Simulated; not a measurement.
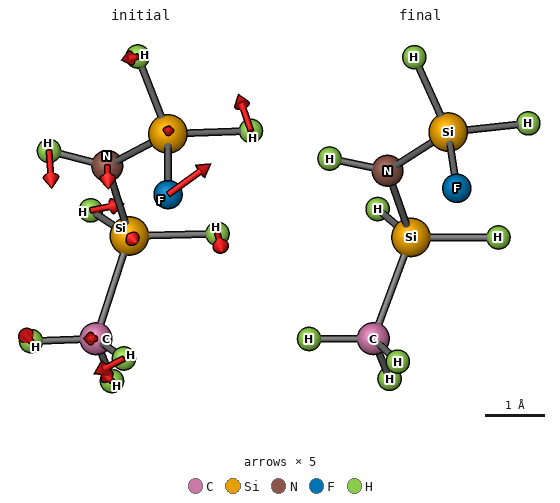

The structure of CH$_{8}$FNSi$_{2}$ before (left) and after (right) a relaxation, at one scale. The red arrows give the displacements, 5 times their true length.

A ball-and-stick model, seen from a free direction.

The start comes from PBE-D4/def2-SVP.

Computed with RKS PBE0-D4/def2-TZVP.

The input:
```yaml
crystal:
  periodic: [false, false, false]
  atoms:
    - {symbol: C, position_ang: [-1.771459, 1.051202, 0.519025]}
    - {symbol: Si, position_ang: [0.032346, 0.673362, 0.917092]}
    - {symbol: N, position_ang: [0.578696, -0.872342, 0.256673]}
    - {symbol: Si, position_ang: [1.388900, -1.152986, -1.247574]}
    - {symbol: F, position_ang: [0.345682, -1.229279, -2.518114]}
    - {symbol: H, position_ang: [-1.929886, 1.069223, -0.578456]}
    - {symbol: H, position_ang: [-2.446183, 0.283384, 0.950649]}
    - {symbol: H, position_ang: [-2.069284, 2.037245, 0.932030]}
    - {symbol: H, position_ang: [0.225554, 0.655960, 2.412054]}
    - {symbol: H, position_ang: [0.929663, 1.714855, 0.305897]}
    - {symbol: H, position_ang: [0.214599, -1.710529, 0.722593]}
    - {symbol: H, position_ang: [2.081505, -2.481738, -1.189561]}
    - {symbol: H, position_ang: [2.305267, 0.000345, -1.517109]}
basis:
  gaussian: {orbitals: def2-TZVP}
hamiltonian: {xc: pbe0, dispersion: d4}
relax: {f_tol: 0.005, max_steps: 150}
```

Launched with:
```bash
dft run in.yaml --threads 4 --pin off --events-out ev --progress --plain --max-ram 10444MiB
```

What changed between the two?

The atom that moves furthest after the best rigid fit is F5 (0.19 Å). By element the largest moves are F 0.19 Å, H 0.16 Å, N 0.10 Å, Si 0.07 Å, C 0.06 Å. Among the contacts that change: Si4–F5 1.646 → 1.604 Å, Si2–N3 1.767 → 1.738 Å, N3–Si4 1.731 → 1.704 Å, C1–Si2 1.885 → 1.864 Å. The energy falls by 0.088 eV in 10 geometry steps. Largest force component: 0.95 eV/Å at the start, 0.0039 eV/Å at the end.

A run of the PBE0-D4/def2-TZVP relaxation behind this (13 atoms in its input) needed 47 s (wall time) on 4 threads of Arm Neoverse V1. The host was shared, so the time is rough. The program was a development build.
